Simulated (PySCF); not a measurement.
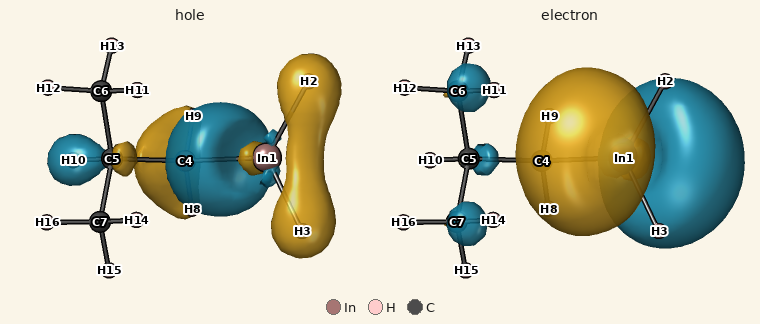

Figure. InH2(iBu) (C$_{4}$H$_{11}$In). Leading natural transition orbital pair of S₁ (TDA singlet states); the surfaces enclose about 70 % of each orbital's density.

Level of theory: CAM-B3LYP/def2-SVP (PySCF), at a geometry from GFN2-xTB. Core potentials replace the inner electrons of In; spin–orbit coupling isn't included. No frequency check shows the geometry to be a minimum. GFN2-xTB bond lengths at metals and heavier atoms can be off by up to 0.1 Å and shapes distorted, which carries into these values. Without diffuse functions Rydberg states are missing, so the states' numbers hold for this basis only.

Give its energy and the atoms that hole and electron lie on.

4.43 eV (280 nm), f = 0.000 (very weak); the leading pair carries 100 %; hole on C4 (35 %), In1 (28 %) and H2 and H3 (8 % each), electron on In1 (74 %); their centroids lie 1.1 Å apart. In canonical orbitals it is mainly HOMO → LUMO (99 %). The HOMO–LUMO gap is 7.76 eV.

Run time: 9.1 min on 1 thread of Intel(R) Xeon(R) Processor @ 2.50GHz (Skylake/Cascade Lake), with other jobs on the host, peak memory 0.8 GiB.
